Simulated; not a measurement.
# The band structure of BP

A single layer of BP with a hexagonal cell, flat; a = 3.206 Å in the plane. The bands below were taken from a PBE calculation by the program (a plane-wave cutoff of 420 eV and 9 × 9 × 1 k-points). Dots are the computed points. Zero is the top of the valence band.

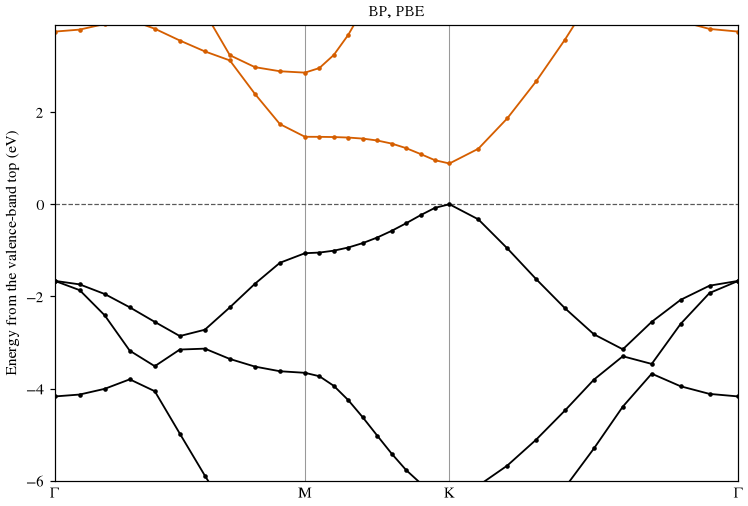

## Exercises

1. Where on the path is the highest filled state?
2. Where is the bottom of the conduction band?
3. Is the gap on this path direct, and how large is it?

## Answers

1. At K.
2. At K.
3. Direct, 0.89 eV.

PBE as a rule gives too small a gap, so the measured one is probably larger.

The run (SCF and bands, PBE, BP, 2 atoms, k-mesh 9×9×1, cutoff 420 eV) took 2 s on 4 threads of Arm Neoverse V1, shared host.
